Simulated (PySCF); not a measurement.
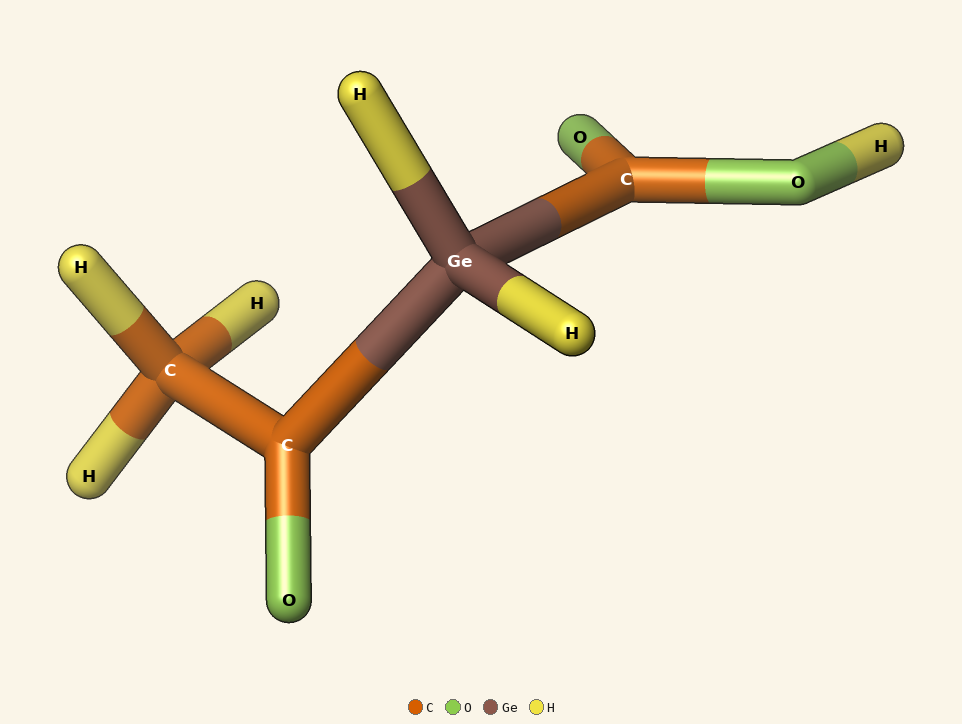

Computed geometry: GFN2-xTB optimisation. No frequency run is at hand to confirm it as a minimum. Properties computed with B3LYP/pcJ-1 (pcSseg-1 on Ge), gas phase (PySCF 2.14.0).

Q: Estimate the LUMO energy (Kohn–Sham orbital).

A: −1.52 eV.

Q: What is the dipole moment?

A: 1.80 D.

Q: What is the HOMO energy (Kohn–Sham orbital)?

A: −6.82 eV.

The geometry is semi-empirical. Around Ge such bond lengths and angles can be off by a tenth of an ångström or more and by several degrees, and values that hang on the shape move with them.

Run time: the PySCF run behind this (13 atoms in its input) took 55 s on one thread of Arm Neoverse V1, with a peak memory of 1.1 GiB. The host was shared, so the time is rough.
